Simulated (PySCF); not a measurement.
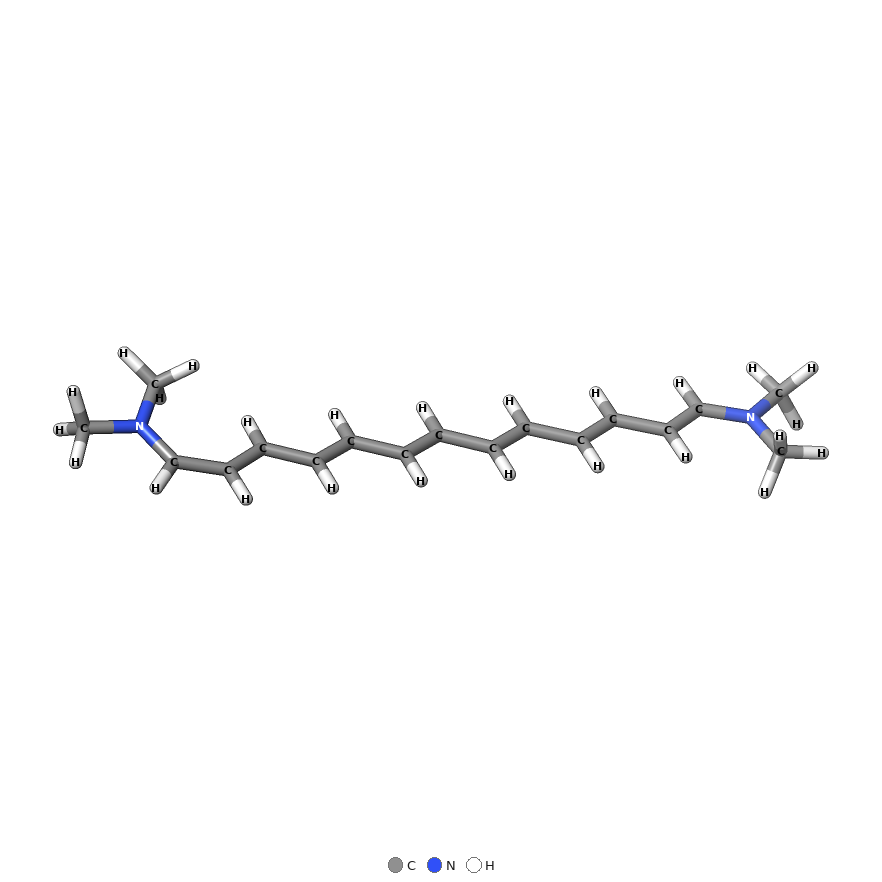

Charge +1, singlet. The geometry was computed by an optimisation with GFN2-xTB. No frequency run is at hand to confirm it as a minimum. Method: PBE/6-31G*, gas phase (PySCF 2.14.0). Excitations: vertical, linear response.

Give the mean static polarisability at this level.

Answer. 587.2 bohr³.

Give the LUMO energy (Kohn–Sham orbital) at this level.

Answer. −5.57 eV.

What is the lowest vertical singlet excitation?

Answer. 2.26 eV.

Estimate the HOMO energy (Kohn–Sham orbital).

Answer. −6.67 eV.

Time and hardware: the TDDFT PBE/6-31G* run behind this (44 atoms in its input) took 28 s (wall time) on one thread of Arm Neoverse V1, with a peak memory of 0.56 GiB. The host was shared, so the time is rough.
